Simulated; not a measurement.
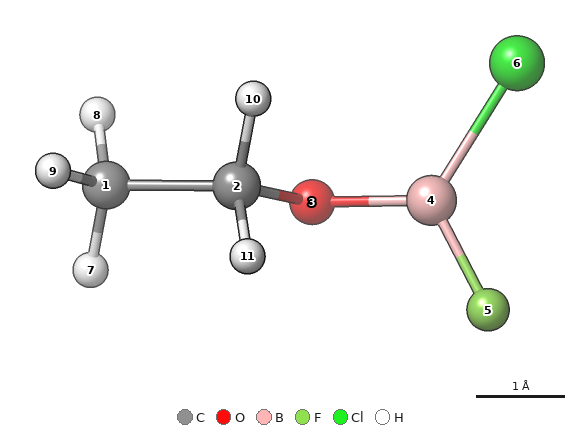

This is the input geometry for a relaxation of C$_{2}$H$_{5}$BClFO (coarse preliminary run). The picture is a ball-and-stick view, seen face on.

The start comes from a force field.

Method: RKS PBE-D4/def2-SVP.

The input:
```yaml
crystal:
  periodic: [false, false, false]
  atoms:
    - {symbol: C, position_ang: [0.421500, -1.699000, 0.015500]}
    - {symbol: C, position_ang: [0.379700, -0.135600, 0.002200]}
    - {symbol: O, position_ang: [-0.972600, 0.337300, -0.139400]}
    - {symbol: B, position_ang: [-0.848200, 1.818900, -0.128900]}
    - {symbol: F, position_ang: [-0.819100, 2.522300, -1.390600]}
    - {symbol: Cl, position_ang: [-1.130500, 2.749800, 1.454500]}
    - {symbol: H, position_ang: [-0.032600, -2.029700, -0.943200]}
    - {symbol: H, position_ang: [-0.195300, -2.012700, 0.848100]}
    - {symbol: H, position_ang: [1.414500, -2.020300, 0.146700]}
    - {symbol: H, position_ang: [0.842400, 0.207300, 0.987100]}
    - {symbol: H, position_ang: [1.005700, 0.204800, -0.831600]}
basis:
  gaussian: {orbitals: def2-SVP}
hamiltonian: {xc: pbe, dispersion: d4}
relax: {f_tol: 0.03, max_steps: 200}
```

Where does the relaxation end?

The atom that moves furthest after the best rigid fit is O3 (1.22 Å). By element the largest moves are O 1.22 Å, F 1.07 Å, Cl 0.98 Å, H 0.84 Å, C 0.48 Å, B 0.25 Å. Among the contacts that change: O3–B4 1.487 → 1.345 Å, B4–F5 1.445 → 1.332 Å, B4–Cl6 1.858 → 1.781 Å, C1–H9 1.052 → 1.109 Å. Bond angles that change, for instance: C2–O3–B4 104.4° → 124.5°, H7–C1–H9 113.7° → 108.3°, O3–C2–H11 111.1° → 106.0°. Among other motions, groups turn about C2–O3 by about 90°, O3–B4 by about 90°. The energy falls by 129.9 kJ/mol in 23 accepted moves (29 points after the start). Largest force component: 3.8 eV/Å at the start, 0.0091 eV/Å at the end. The line search rejected the trial steps at points 4, 11, 19, 25, 27, 28 of the run, counted from 0. The forces were under the threshold at step 14 (counted from 0), but the run went on from there. The run took of the order of 4 core-minutes on a shared host.

The structure at the end:

```xyz
11

C     0.1869   -1.4249    0.1136
C     0.8274   -0.0735   -0.1550
O    -0.0831    0.8023   -0.8333
B    -0.9601    1.6155   -0.2181
F    -1.7859    2.3445   -0.9663
Cl   -1.0707    1.7775    1.5522
H    -0.1800   -1.8823   -0.8267
H    -0.6669   -1.3234    0.8133
H     0.9247   -2.1147    0.5707
H     1.1660    0.3983    0.7923
H     1.7074   -0.1762   -0.8222
```

After the run, drawn alike:

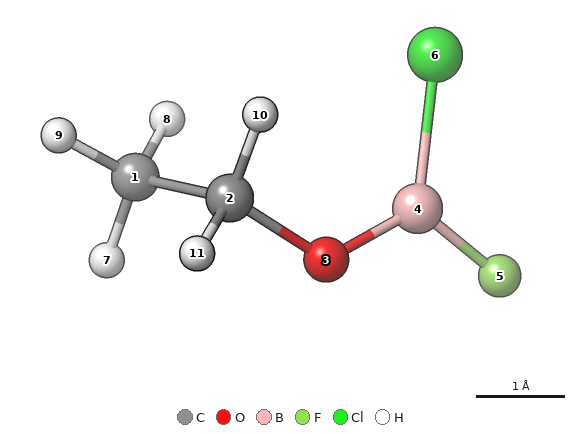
